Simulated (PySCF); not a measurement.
**Frequency calculation, with input and output: GeH₄S**

The run: frequency calculation of GeH₄S. Method and program: RKS PBE0-D4/def2-TZVP, density fitting (PySCF 2.14.0).

The geometry comes from this level: PBE0-D4/def2-TZVP.

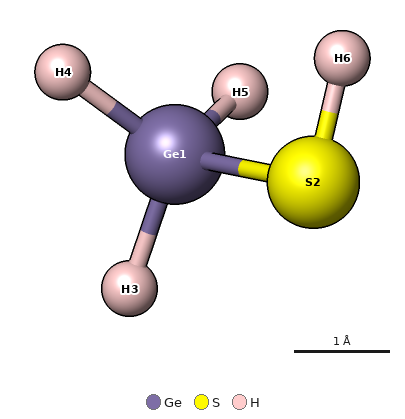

The structure as given in the input (ball-and-stick view, seen at a tilt; atoms are numbered from 1 in the order of the input). Sticks mark near contacts.

### The input
```python
import json, numpy as np
from pyscf import gto, scf, dft, mp, cc
EV, BOHR = 27.211386245988, 0.529177210903
mol = gto.M(atom="""
Ge -0.421967 -0.896314 0.445836
S 1.499339 0.154810 0.832270
H -0.146294 -1.785152 -0.772184
H -0.822311 -1.751416 1.658024
H -1.532587 0.119097 0.135279
H 1.021534 0.875866 1.859617
""", basis="def2-tzvp", charge=0, spin=0, max_memory=7225, verbose=0)
def mean_field(mol, dm=None):
    mf = dft.RKS(mol, xc="pbe0").density_fit()
    mf.conv_tol = 1e-9; mf.grids.level = 4
    mf.kernel(dm0=dm)
    if not mf.converged: mf = mf.newton().run(mf.mo_coeff, mf.mo_occ)
    assert mf.converged
    return mf
def d4(mol):
    from pyscf.dispersion.dftd4 import DFTD4Dispersion
    real = gto.M(atom=[(mol.atom_pure_symbol(i), mol.atom_coord(i)) for i in range(6)], unit='B', charge=mol.charge, spin=None, basis='def2-svp', verbose=0)
    r = DFTD4Dispersion(real, xc="pbe0", atm=True).get_dispersion(grad=True); return r["energy"], r["gradient"]
def energy_and_gradient(mol, dm=None):
    mf = mean_field(mol, dm); e, g = d4(mol)
    return mf, (mf.e_tot + e) * EV, (mf.nuc_grad_method().kernel()[:6] + g) * EV / BOHR
out = {}
from pyscf.hessian import thermo
mf = mean_field(mol); n = mol.natm; h = mf.Hessian().kernel(); x0 = mol.atom_coords()
for i in range(n):
    for a in range(3):
        g = []
        for s in (1, -1):
            x = x0.copy(); x[i, a] += s * 0.005; g.append(d4(mol.set_geom_(x, unit='B', inplace=False))[1])
        h[i, :, a, :] += (g[0] - g[1]) / 0.01
for i in range(n): h[i, i] -= h[i].sum(0)  # translational sum rule: the analytic Hessian lacks the grid's response
w = thermo.harmonic_analysis(mol, h, imaginary_freq=False)['freq_wavenumber']; r = w[w > 0] * 1.239842e-4; T = [298.15, 498.15, 698.15, 898.15]
print("Vibrations: " + " ".join(f"{a:.2f}" for a in w) + f" cm⁻¹, zero-point energy {r.sum() / 2:.6f} eV")
A = [r.sum() / 2 + 8.617333e-5 * t * np.log(1 - np.exp(-r / 8.617333e-5 / t)).sum() for t in T]
out.update(energy=(mf.e_tot + d4(mol)[0]) * EV, converged=True, hessian=(h.transpose(0, 2, 1, 3).reshape(3 * n, -1) * EV / BOHR**2).round(5).tolist(), temperatures=T, free_energy=A)
out['s2'] = mf.spin_square()[0]; out['nelec'] = mol.nelec
print(f"Total energy {out['energy']:.6f} eV, <S^2> {out['s2']:.4f}")
json.dump(out, open("out.json", "w"), default=float)
```

Hardware: 4 threads of Intel Xeon, 31 GiB of memory available, shared host.

Launch command:
```bash
OMP_NUM_THREADS=4 python run.py
```

### What the program printed
```
Vibrations: 158.03 409.59 507.88 569.15 782.95 836.68 869.35 885.25 2154.65 2155.93 2181.76 2714.17 cm⁻¹, zero-point energy 0.881862 eV
Total energy -67408.658382 eV, <S^2> 0.0000
```

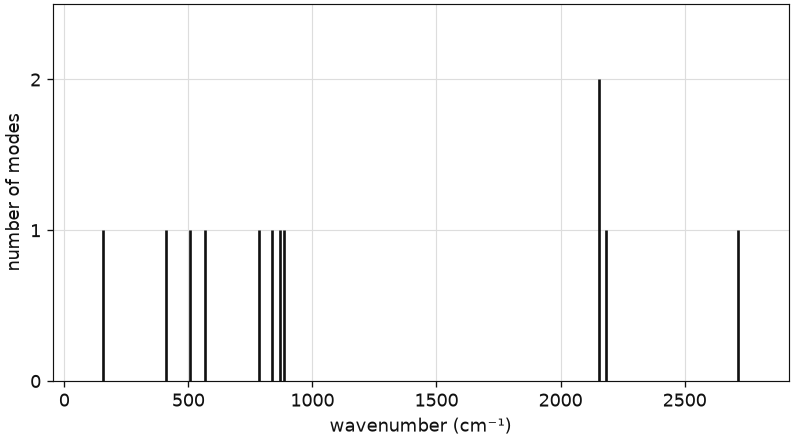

Harmonic vibrational wavenumbers from the force constants; neighbouring modes closer than 12 cm⁻¹ are counted in one stick. 12 modes from 158 to 2714 cm⁻¹, none imaginary.

### Summary

- outcome: converged
- total energy: −67408.6584 eV
- wall time: 41 s (CPU time 2.2 min)
- peak memory: 1.5 GiB
